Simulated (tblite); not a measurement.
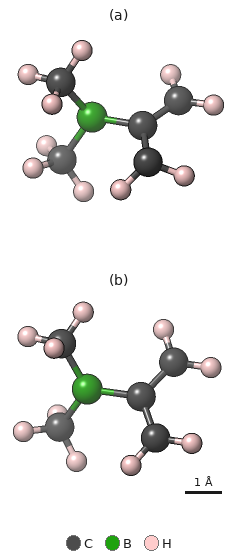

The structure of C5H10B (multiplicity 2) before (top) and after (bottom) a relaxation, at one scale.

A ball-and-stick model, seen at a tilt.

The calculation used GFN2-xTB geometry optimisation, gas phase (tblite 0.8.0). 

> Summarise the run.

The energy falls by 33.3 kcal/mol in 108 geometry steps. The largest moves after the best rigid fit, 0.61 Å, are those of H atoms. By element the largest moves are H 0.61 Å, C 0.58 Å, B 0.39 Å. Near-neighbour distances that change, for instance: C–C 1.504 → 1.383 Å, C–C 1.325 → 1.383 Å, C–H 1.123 → 1.075 Å, B–C 1.602 → 1.575 Å. Among the angles between lasting bonds that change: C–C–H 105.4° → 121.4°, C–C–H 107.3° → 121.4°, C–B–C 112.6° → 120.5°. Cost: 0.29 s on 1 thread of AMD EPYC 9B45 (shared host).
